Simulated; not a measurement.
# Electrostatic potential of Mg/Cu(110)

A slab of Mg/Cu(110) between vacuum on both sides (PBE, 6 × 6 k-points in the plane). The curve is the electrostatic potential energy of an electron, averaged over planes parallel to the surface; zero is the Fermi level.

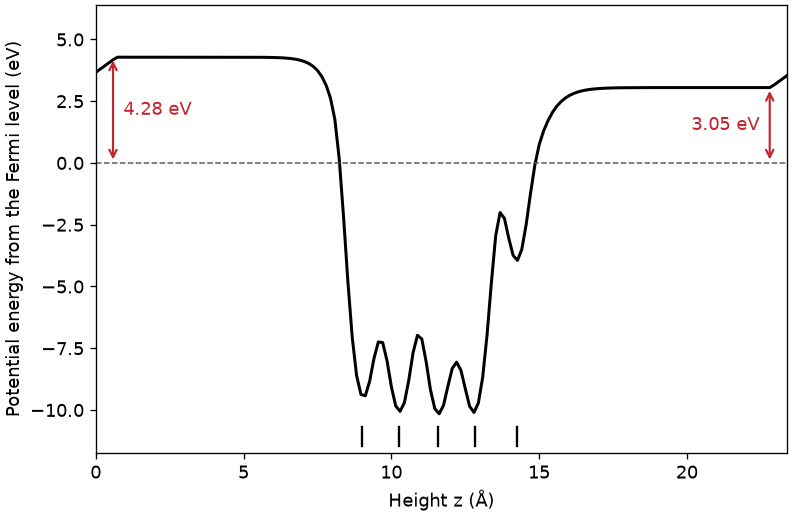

Away from the slab the potential is flat, and its height above the Fermi level is the work function: 3.05 eV on the upper face and 4.28 eV on the lower one. The difference of 1.23 eV is the step that the slab's dipole makes between its two sides. The kink at the cell's edge is the counter-step of the dipole correction. The ticks at the foot mark the five atomic layers, the adsorbate among them, 5.3 Å from the first to the last. There is one Mg atom to 18.4 Å² of surface. Mg sits on the upper face alone, in hollows; whether it would rather sit elsewhere isn't told here. The lower face is bare. Near the atoms the curve depends on how their cores are smoothed; only its flat parts count here. With so few layers the work function can still change by about a tenth of an eV as the slab grows.

Unless a measurement is named, the values are calculated.

The run (relaxation of atoms and DOS, PBE, MgCu8, 18 atoms, k-mesh 6×6×1, cutoff 420 eV) took 9.7 min on 4 threads of Arm Neoverse V1, shared host.
